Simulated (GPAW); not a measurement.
# Screening of a field by 1T-BiSBr monolayer

How does 1T-BiSBr monolayer screen a perpendicular field?

Method: GPAW, PAW setups; layer in a repeated cell with vacuum, relaxation of atoms and in-plane cell, in the first sound run; inputs show where later runs differ, in GPAW 26.7.0.

## Step 1: Set-up

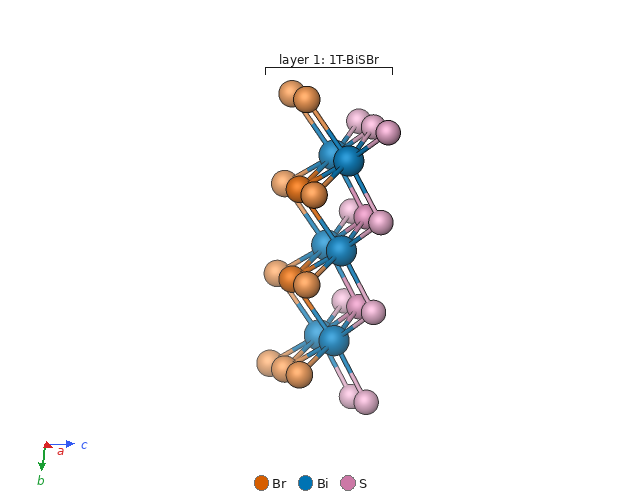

The starting structure, seen from the side, with the c axis across the page (bromine orange, bismuth blue, sulfur pink). 1×2×1 cells are drawn. Some periodic images of atoms are drawn too.

The cell holds 3 atoms: 1 Br, 1 Bi and 1 S. Its edges and angles: a = 4.156 Å, b = 4.156 Å, c = 16.900 Å, α = 90.0°, β = 90.0°, γ = 120.0°. Vacuum lies along c.

As a file:

```
Br Bi S
1.0
     4.15625    0.00000    0.00000
    -2.07812    3.59942    0.00000
     0.00000    0.00000   16.90010
Br Bi S
1 1 1
Cartesian
  2.0781 1.1998 7.0000
  0.0000 0.0000 8.6442
  0.0000 2.3996 9.9001
```

## Step 2: Relaxation

Forces are removed first; all later runs use this geometry.

run.py reads:

```python
import json
import numpy as np
from ase import Atoms
from ase.filters import FrechetCellFilter
from ase.optimize import BFGS
from gpaw import GPAW, PW

slab = Atoms(
    ['Br', 'Bi', 'S'],
    positions=[
        [2.07813, 1.19981, 7.00000],
        [0.00000, 0.00000, 8.64422],
        [-0.00000, 2.39961, 9.90007]],
    cell=[[4.15625, 0.0, 0.0], [-2.07812, 3.59942, 0.0], [0.0, 0.0, 16.9001]],
    pbc=[True, True, True])

slab.calc = GPAW(mode=PW(600), xc='PBE', kpts={'size': (9, 9, 1), 'gamma': True},
                 occupations={'name': 'fermi-dirac', 'width': 0.05}, nbands='160%',
                 convergence={'density': 1e-05}, maxiter=200,
                 symmetry={'tolerance': 1e-3}, txt='slab.txt')
result = {}
# The in-plane cell is free; stress needs a cell that repeats along all three vectors
path = []
opt = BFGS(FrechetCellFilter(slab, mask=[1, 1, 0, 0, 0, 1]), maxstep=0.2)
opt.attach(lambda: path.append((slab.get_potential_energy(), slab.positions.tolist(), slab.get_forces().tolist())))
result['relaxed'] = bool(opt.run(fmax=0.02, steps=45))
result['path'] = path
result['cell'] = slab.cell.tolist()
print('in-plane lattice', slab.cell.cellpar().round(4)[[0, 1, 5]])
energy = slab.get_potential_energy()
fermi = slab.calc.get_fermi_level()
v = slab.calc.get_electrostatic_potential().mean((0, 1)) - fermi
n = slab.calc.get_pseudo_density().mean((0, 1))
L = slab.cell[2, 2]
z = np.arange(len(v)) * L / len(v)
low, high = slab.positions[:, 2].min(), slab.positions[:, 2].max()
below, above = np.interp([low - 4.8, high + 4.8], z, v)
slopes = [np.interp(x, z, np.gradient(v, z)) for x in (low - 4.8, high + 4.8)]
eps = np.array([[slab.calc.get_eigenvalues(k, s) for k in range(len(slab.calc.get_ibz_k_points()))]
                for s in range(slab.calc.get_number_of_spins())]) - fermi
top, bottom = eps[eps < 0].max(), eps[eps > 0].min()
dipole = slab.get_dipole_moment()[2]
print(f'energy {energy:.4f} eV, Fermi level {fermi:.4f} eV, dipole {dipole:.5f} e A')
print(f'potential 4.8 A off the faces, from the Fermi level: lower {below:.4f} eV, upper {above:.4f} eV')
print(f'slope of the potential there: lower {slopes[0]:.5f}, upper {slopes[1]:.5f} eV/A')
print(f'nearest levels on the mesh: {top:.4f} and {bottom:.4f} eV')
print('magnetic moment', round(slab.get_magnetic_moment(), 3))
result.update(energy=energy, fermi=fermi, dipole=dipole, below=below, above=above, slopes=slopes, edges=[top, bottom],
              z=z.tolist(), v=v.tolist(), n=n.tolist(), positions=slab.positions.tolist(),
              forces=slab.get_forces(apply_constraint=False).tolist(), moments=slab.get_magnetic_moments().tolist())
json.dump(result, open('result.json', 'w'))
```

Launch:

```bash
$ OMP_NUM_THREADS=1 OPENBLAS_NUM_THREADS=1 python run.py
```

The program printed:

```text
Step          Energy          fmax
BFGS:    0      -11.757880        1.490516
BFGS:    1      -11.817673        1.253654
BFGS:    2      -11.952997        0.334718
BFGS:    3      -11.960098        0.257096
BFGS:    4      -11.966557        0.318066
BFGS:    5      -11.978697        0.356018
BFGS:    6      -11.994618        0.308477
BFGS:    7      -12.006927        0.171450
BFGS:    8      -12.011578        0.051077
BFGS:    9      -12.011955        0.009690
in-plane lattice [  4.1036   4.1036 119.9999]
energy -12.0120 eV, Fermi level -2.1485 eV, dipole 0.00257 e A
potential 4.8 A off the faces, from the Fermi level: lower 5.6947 eV, upper 5.6873 eV
slope of the potential there: lower 0.00185, upper 0.00191 eV/A
nearest levels on the mesh: -0.9323 and 0.8244 eV
magnetic moment 0.0
```

Elapsed: 6.2 min, on 1 thread of Arm Neoverse V2, shared host; peak memory 0.38 GiB.

This step gave:

```
dipole along the normal                    : 0.002574 e·Å
levels nearest the Fermi level on the mesh : -0.9323, 0.8244 eV from the Fermi level
```

The electrostatic potential energy of an electron (without an applied field's), less the Fermi level, planar mean by z:

```tsv
z (Å)	electrostatic potential energy of an electron (without an applied field's), less the Fermi level, planar mean (eV)
0	5.69
1	5.69
2	5.69
3	5.70
4	5.69
5	5.55
6	2.16
7	-6.95
8	-3.54
9	-12.1
10	-10.1
11	3.68
12	5.59
13	5.68
14	5.69
15	5.69
16	5.69
```

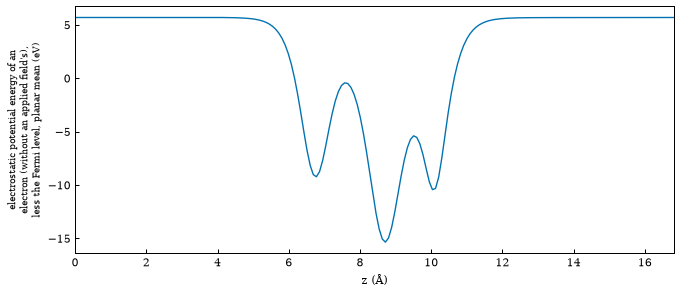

Electrostatic potential energy of an electron (without an applied field's), less the Fermi level, planar mean, plotted against z.

Table of pseudo valence density, planar mean by z:

```tsv
z (Å)	pseudo valence density, planar mean (e/Å³)
3	1.4e-5
4	3.5e-4
5	0.00861
6	0.170
7	0.291
8	0.263
9	0.711
10	0.282
11	0.101
12	0.00485
13	2.3e-4
14	1.1e-5
```

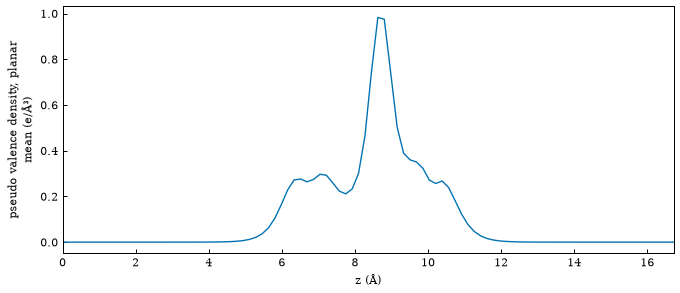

Pseudo valence density, planar mean, plotted against z.

The relaxation lowered the energy of the cell by 0.254 eV (energies extrapolated to zero smearing; the optimiser's log prints free energies). The largest force left on a free atom is 0.0097 eV/Å.

## Step 3: The slab's potential

With the geometry fixed, the planar mean of the potential gives the vacuum level on each side.

This step: GPAW, PAW setups; slab in vacuum (GPAW 26.7.0).

The cell differs from the one that the last finished run ended in (c 16.900 → 17.356 Å).

run.py: that of step 2 with these lines changed.

```diff
@@ -3,4 +3,2 @@
 from ase import Atoms
-from ase.filters import FrechetCellFilter
-from ase.optimize import BFGS
 from gpaw import GPAW, PW
@@ -10,21 +8,14 @@
     positions=[
-        [2.07813, 1.19981, 7.00000],
-        [0.00000, 0.00000, 8.64422],
-        [-0.00000, 2.39961, 9.90007]],
-    cell=[[4.15625, 0.0, 0.0], [-2.07812, 3.59942, 0.0], [0.0, 0.0, 16.9001]],
-    pbc=[True, True, True])
+        [2.05180, 1.18461, 7.00000],
+        [0.00000, 0.00000, 8.95797],
+        [0.00000, 2.36920, 10.35569]],
+    cell=[[4.10358, 0.0, 0.0], [-2.05179, 3.55381, 0.0], [0.0, 0.0, 17.3557]],
+    pbc=[True, True, False])
 
-slab.calc = GPAW(mode=PW(600), xc='PBE', kpts={'size': (9, 9, 1), 'gamma': True},
+slab.calc = GPAW(mode=PW(400), xc='PBE', kpts={'size': (9, 9, 1), 'gamma': True},
                  occupations={'name': 'fermi-dirac', 'width': 0.05}, nbands='160%',
                  convergence={'density': 1e-05}, maxiter=200,
+                 poissonsolver={'dipolelayer': 'xy'},
                  symmetry={'tolerance': 1e-3}, txt='slab.txt')
 result = {}
-# The in-plane cell is free; stress needs a cell that repeats along all three vectors
-path = []
-opt = BFGS(FrechetCellFilter(slab, mask=[1, 1, 0, 0, 0, 1]), maxstep=0.2)
-opt.attach(lambda: path.append((slab.get_potential_energy(), slab.positions.tolist(), slab.get_forces().tolist())))
-result['relaxed'] = bool(opt.run(fmax=0.02, steps=45))
-result['path'] = path
-result['cell'] = slab.cell.tolist()
-print('in-plane lattice', slab.cell.cellpar().round(4)[[0, 1, 5]])
 energy = slab.get_potential_energy()
```

The program printed:

```text
energy -11.9551 eV, Fermi level -2.2433 eV, dipole 0.00160 e A
potential 4.8 A off the faces, from the Fermi level: lower 5.7038 eV, upper 5.6828 eV
slope of the potential there: lower -0.00006, upper 0.00002 eV/A
nearest levels on the mesh: -0.9316 and 0.8272 eV
magnetic moment 0.0
```

Wall time 18 s (1 thread); peak memory 0.21 GiB.

This step gave:

| Property | Result |
| --- | --- |
| dipole along the normal | 0.001596 e·Å |
| levels nearest the Fermi level on the mesh | -0.9316, 0.8272 eV from the Fermi level |
| upper work function | 5.683 eV |
| lower work function | 5.704 eV |
| upper ionisation energy | 6.614 eV |

Electrostatic potential energy of an electron (without an applied field's), less the Fermi level, planar mean against z:

```tsv
z (Å)	electrostatic potential energy of an electron (without an applied field's), less the Fermi level, planar mean (eV)
0	5.69
2	5.70
4	5.70
6	4.12
8	-0.884
10	-6.87
12	5.48
14	5.68
16	5.68
```

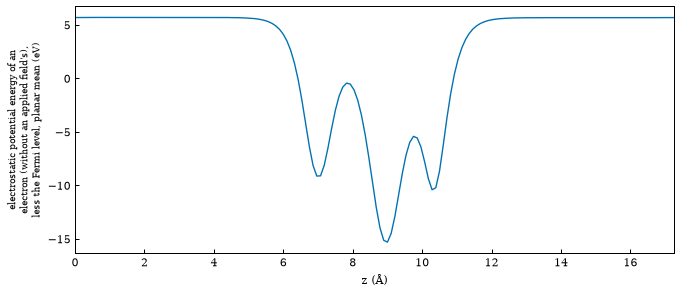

Electrostatic potential energy of an electron (without an applied field's), less the Fermi level, planar mean against z.

Table of pseudo valence density, planar mean by z:

```tsv
z (Å)	pseudo valence density, planar mean (e/Å³)
3	5.7e-6
4	1.6e-4
5	0.00383
6	0.0869
7	0.269
8	0.217
9	1.01
10	0.341
11	0.181
12	0.0106
13	5.1e-4
14	2.4e-5
```

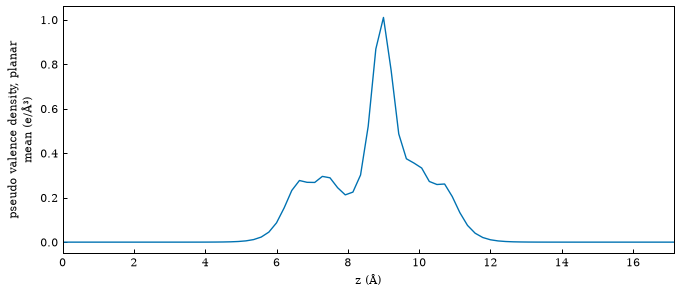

Pseudo valence density, planar mean against z.

The layer is gapped, so the Fermi level lies somewhere inside the gap, set by smearing and numerics, and these work functions are no property of the material; the band edges below the vacuum level are. The potential is flat to 5.6e-5 eV/Å where it is read, so the vacuum is wide enough.

## Step 4: In a field

A uniform field along the normal polarises the slab; the atoms stay fixed, so this is the electronic response alone.

run.py: that of step 3 with these lines changed.

```diff
@@ -4,2 +4,3 @@
 from gpaw import GPAW, PW
+from gpaw.external import ConstantElectricField
 
@@ -18,2 +19,3 @@
                  poissonsolver={'dipolelayer': 'xy'},
+                 external=ConstantElectricField(-0.2, [0, 0, 1]),
                  symmetry={'tolerance': 1e-3}, txt='slab.txt')
```

The program printed:

```text
energy -11.9628 eV, Fermi level -2.2498 eV, dipole -0.07902 e A
potential 4.8 A off the faces, from the Fermi level: lower 5.2107 eV, upper 6.1913 eV
slope of the potential there: lower -0.00005, upper 0.00005 eV/A
nearest levels on the mesh: -0.9430 and 0.8335 eV
magnetic moment 0.0
```

It took 57 s on 1 thread; peak memory 0.3 GiB.

Numbers from this step:

* dipole along the normal: -0.07902 e·Å
* levels nearest the Fermi level on the mesh: -0.9430, 0.8335 eV from the Fermi level
* potential below the slab, the applied field's own ramp left out: 5.211 eV from the Fermi level
* potential above the slab, the applied field's own ramp left out: 6.191 eV from the Fermi level

Table of electrostatic potential energy of an electron (without an applied field's), less the Fermi level, planar mean by z:

```tsv
z (Å)	electrostatic potential energy of an electron (without an applied field's), less the Fermi level, planar mean (eV)
0	5.70
1	5.21
2	5.21
3	5.21
4	5.21
5	5.15
6	3.68
7	-9.42
8	-1.01
9	-15.2
10	-6.62
11	1.76
12	5.98
13	6.18
14	6.19
15	6.19
16	6.19
17	6.14
```

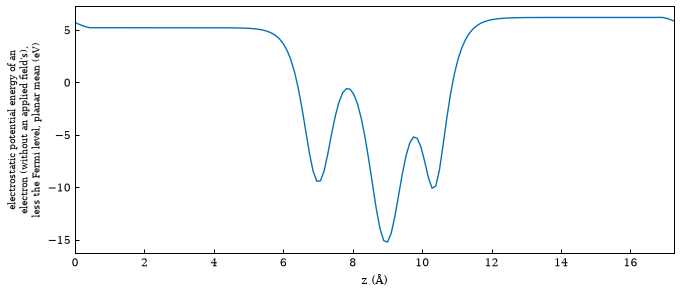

Electrostatic potential energy of an electron (without an applied field's), less the Fermi level, planar mean, plotted against z.

Force by atom:

```tsv
atom	x (eV/Å)	y (eV/Å)	z (eV/Å)	size
Br1	0.0000	0.0000	0.0445	0.0445
Bi2	0.0000	0.0000	-0.0644	0.0644
S3	0.0000	0.0000	0.0215	0.0215
```

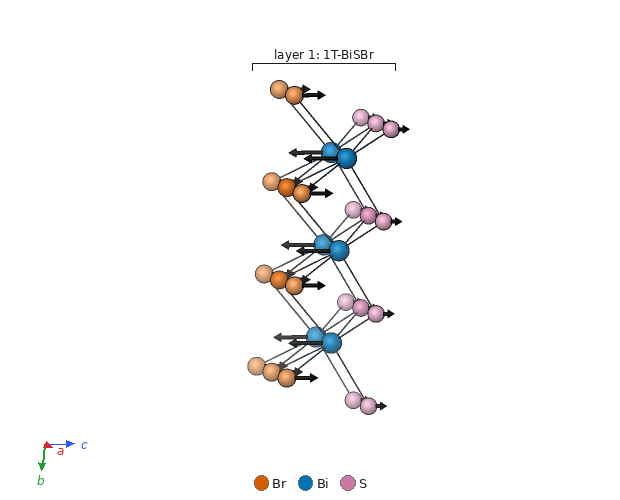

Force as arrows, the longest 0.0644 eV/Å. 1×2×1 cells are drawn. Some periodic images of atoms are drawn too.

The dipole is now -0.0790 e Å, against 0.0016 in the run without a field.

## Step 5: In a field

run.py: that of step 4 with these lines changed.

```diff
@@ -19,3 +19,3 @@
                  poissonsolver={'dipolelayer': 'xy'},
-                 external=ConstantElectricField(-0.2, [0, 0, 1]),
+                 external=ConstantElectricField(-0.1, [0, 0, 1]),
                  symmetry={'tolerance': 1e-3}, txt='slab.txt')
```

The program printed:

```text
energy -11.9570 eV, Fermi level -2.2451 eV, dipole -0.03864 e A
potential 4.8 A off the faces, from the Fermi level: lower 5.4557 eV, upper 5.9354 eV
slope of the potential there: lower -0.00006, upper 0.00004 eV/A
nearest levels on the mesh: -0.9385 and 0.8293 eV
magnetic moment 0.0
```

It took 53 s on 1 thread; peak memory 0.3 GiB.

Numbers from this step:

| Quantity | Value |
| --- | --- |
| dipole along the normal | -0.03864 e·Å |
| levels nearest the Fermi level on the mesh | -0.9385, 0.8293 eV from the Fermi level |
| potential below the slab, the applied field's own ramp left out | 5.456 eV from the Fermi level |
| potential above the slab, the applied field's own ramp left out | 5.935 eV from the Fermi level |

The electrostatic potential energy of an electron (without an applied field's), less the Fermi level, planar mean by z:

```tsv
z (Å)	electrostatic potential energy of an electron (without an applied field's), less the Fermi level, planar mean (eV)
0	5.70
1	5.46
2	5.46
3	5.46
4	5.45
5	5.39
6	3.90
7	-9.27
8	-0.947
9	-15.3
10	-6.74
11	1.55
12	5.73
13	5.93
14	5.93
15	5.94
16	5.94
17	5.91
```

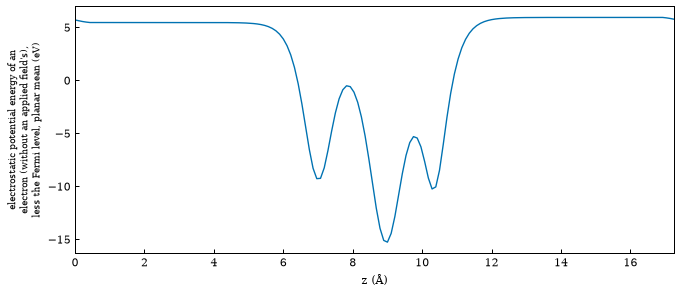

Electrostatic potential energy of an electron (without an applied field's), less the Fermi level, planar mean against z.

The dipole is now -0.0386 e Å, against 0.0016 in the run without a field.

## Step 6: In a field

run.py: that of step 5 with these lines changed.

```diff
@@ -19,3 +19,3 @@
                  poissonsolver={'dipolelayer': 'xy'},
-                 external=ConstantElectricField(-0.1, [0, 0, 1]),
+                 external=ConstantElectricField(-0.05, [0, 0, 1]),
                  symmetry={'tolerance': 1e-3}, txt='slab.txt')
```

The program printed:

```text
energy -11.9555 eV, Fermi level -2.2429 eV, dipole -0.01847 e A
potential 4.8 A off the faces, from the Fermi level: lower 5.5785 eV, upper 5.8077 eV
slope of the potential there: lower -0.00006, upper 0.00003 eV/A
nearest levels on the mesh: -0.9363 and 0.8270 eV
magnetic moment 0.0
```

It took 53 s on 1 thread; peak memory 0.3 GiB.

Table of electrostatic potential energy of an electron (without an applied field's), less the Fermi level, planar mean by z:

```tsv
z (Å)	electrostatic potential energy of an electron (without an applied field's), less the Fermi level, planar mean (eV)
0	5.69
1	5.58
2	5.58
3	5.58
4	5.58
5	5.51
6	4.01
7	-9.19
8	-0.916
9	-15.3
10	-6.81
11	1.45
12	5.60
13	5.80
14	5.81
15	5.81
16	5.81
17	5.79
```

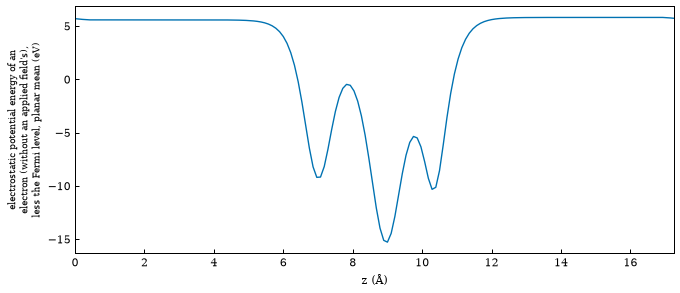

Electrostatic potential energy of an electron (without an applied field's), less the Fermi level, planar mean against z.

## Step 7: Field on

run.py: that of step 6 with these lines changed.

```diff
@@ -19,3 +19,3 @@
                  poissonsolver={'dipolelayer': 'xy'},
-                 external=ConstantElectricField(-0.05, [0, 0, 1]),
+                 external=ConstantElectricField(0.05, [0, 0, 1]),
                  symmetry={'tolerance': 1e-3}, txt='slab.txt')
```

The program printed:

```text
energy -11.9557 eV, Fermi level -2.2390 eV, dipole 0.02187 e A
potential 4.8 A off the faces, from the Fermi level: lower 5.8245 eV, upper 5.5533 eV
slope of the potential there: lower -0.00007, upper 0.00002 eV/A
nearest levels on the mesh: -0.9319 and 0.8224 eV
magnetic moment 0.0
```

It took 52 s on 1 thread; peak memory 0.3 GiB.

## Step 8: Field on

run.py: that of step 7 with these lines changed.

```diff
@@ -19,3 +19,3 @@
                  poissonsolver={'dipolelayer': 'xy'},
-                 external=ConstantElectricField(0.05, [0, 0, 1]),
+                 external=ConstantElectricField(0.1, [0, 0, 1]),
                  symmetry={'tolerance': 1e-3}, txt='slab.txt')
```

The program printed:

```text
energy -11.9573 eV, Fermi level -2.2372 eV, dipole 0.04203 e A
potential 4.8 A off the faces, from the Fermi level: lower 5.9478 eV, upper 5.4264 eV
slope of the potential there: lower -0.00007, upper 0.00002 eV/A
nearest levels on the mesh: -0.9297 and 0.8199 eV
magnetic moment 0.0
```

Elapsed: 51 s, on 1 thread; peak memory 0.3 GiB.

(Part 1 of 2 ends here.)

[Logs are printed without paths, hosts, clocks, repeated set-up lines and the standing remarks that a program may print on its own settings, such as how far it seeks lower states.]

[Hosts, paths, dates, database ids (printed as entryN), source tags and the programs' standing remarks are cut or masked in the printed files.]
